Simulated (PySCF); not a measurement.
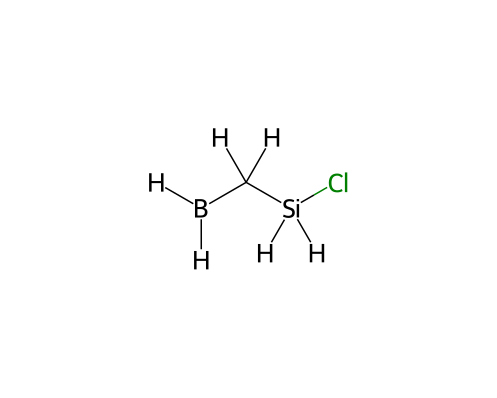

The picture comes from a calculation with PySCF.

A structural formula.

Transcribe the drawing into SMILES.

BC[SiH2]Cl

What is the molecular formula?

CH6BClSi.

The PBE0-D3(BJ)/def2-SVP geometry optimisation behind this (10 atoms in its input) took 20 s of wall time on one thread of Arm Neoverse V1, with a peak memory of 0.39 GiB. The host was shared, so the time is rough.
